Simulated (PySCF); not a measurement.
## Electronic structure of CH₇F₂PSi₂ in real space

The calculation's input:

```
{"job": {"kind": "nmr", "xc": "PBE0", "basis": "pcSseg-1"}, "charge": 0, "multiplicity": 1}
F     -1.106000     1.173503    -1.277102
C     -1.939050     0.391565    -0.492529
Si    -0.897699    -0.907122     0.476746
F     -1.668417    -1.000289     1.900090
Si     1.239789    -0.085763     0.824868
P      2.375764    -0.204868    -1.102812
H     -2.674361    -0.042717    -1.173576
H     -2.458310     1.080946     0.178832
H     -1.156215    -2.226647    -0.092587
H      1.996815    -0.909579     1.778748
H      1.223126     1.275127     1.390067
H      1.675690     0.806817    -1.728967
H      3.384478     0.649514    -0.699508
```

Launched as:

```sh
OMP_NUM_THREADS=1 python probes_run.py task.json out
```

Geometry: GFN2-xTB.

Computed with PySCF, PBE0/pcSseg-1, SCF density, gas phase, non-relativistic.

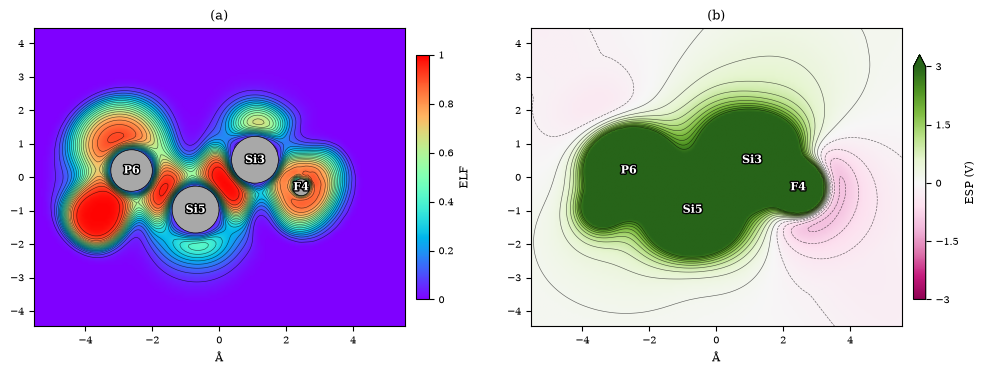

Figure 1. (a) ELF; (b) molecular electrostatic potential on the plane of atoms Si3, Si5 and P6. Grey discs cover the atomic cores in the ELF map.

### Read the bonding off the picture.

The section cuts through Si, F and P sites.
Si–F (1.62 Å): the ELF peaks at about 0.85 in the valence shell of F, 0.6 Å from its nucleus, and is about 0.50 at the midpoint.
Si–P (2.24 Å): the ELF peaks at about 0.95 between the atoms; a shared electron pair.
Si–Si (2.32 Å): the ELF peaks at about 1 between the atoms: localised, covalent bonding.
The ELF also peaks beside F4 and P6, away from the bonds: lone-pair regions.
In this plane, outside the dense part of the molecule, the potential is most negative (−1.0 V) near F4.

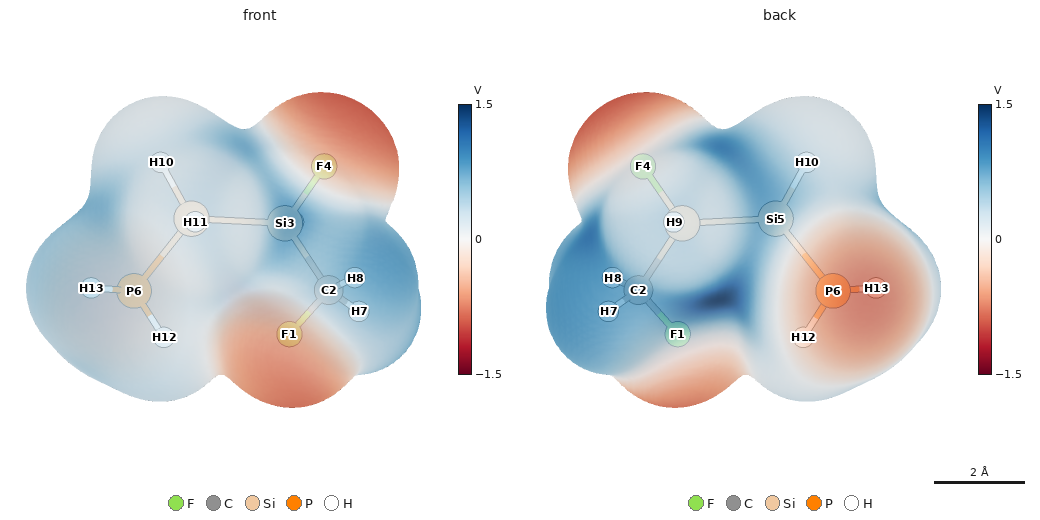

Figure 2. The electrostatic potential painted on the density surface at 0.001 e/bohr³, seen from the front and from behind; red is negative and blue positive.

### Where is the surface potential most negative and most positive?

The most negative region (about −0.9 V) lies over F4, the most positive (about +1.3 V) over Si3.

### What dipole moment does the calculation give?

Its dipole moment is 0.44 D.

Run time: the PBE0/pcSseg-1 NMR shielding run behind this (13 atoms in its input) took 23 s on one thread of Intel Xeon Platinum 8488C, with a peak memory of 0.78 GiB. The host was shared with other jobs, which can slow a run.
